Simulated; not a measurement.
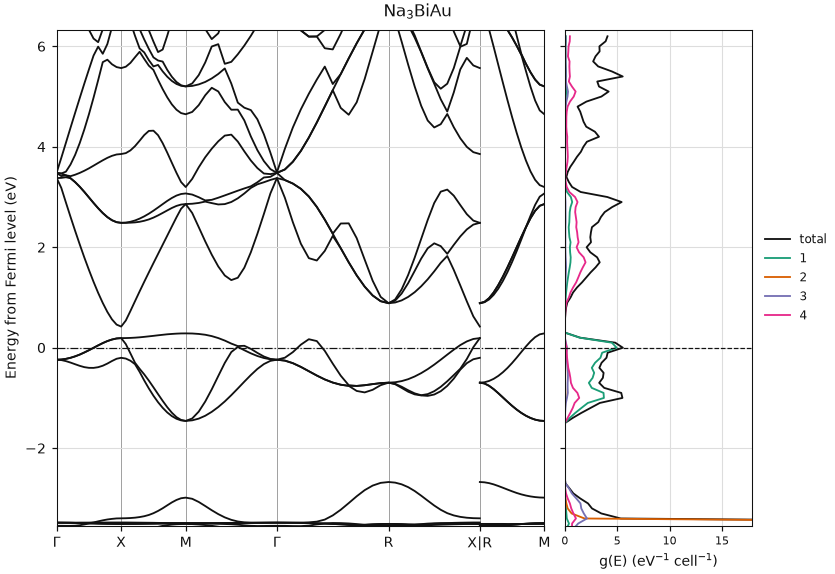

Band structure and density of states. Energies are counted from the Fermi level. The partial curves are projected on Löwdin-orthogonalised atomic shells; they sum to less than the total at higher energies, where shells without a projector contribute.

The material is Na3BiAu, space group Pm-3m (No. 221), 5 atoms in the cell.

Method: DFT PBE, scalar-relativistic, plane waves, PAW, no spin polarisation, 8×8×8 k mesh, Gaussian smearing of 0.1 eV.

Question: Assign each number in the legend. The candidates: Au 5d, Au 6s, Bi 6p, Na 3s.

Answer: 1 is Bi 6p; 2 is Au 5d; 3 is Au 6s; 4 is Na 3s.

Question: Does this material conduct, going by its bands?

Answer: A metal: 2 bands cross the Fermi level along this path.

The structure is an invented one, so it need not be a known or stable phase. Spin-orbit coupling is left out, which matters for Bi and Au.

Time and hardware: the PBE single point behind this (5 atoms in its input) took 71 s of wall time on one thread of Arm Neoverse V1, with a peak memory of 0.62 GiB. The host was shared, so the time is rough. The program was a development build.
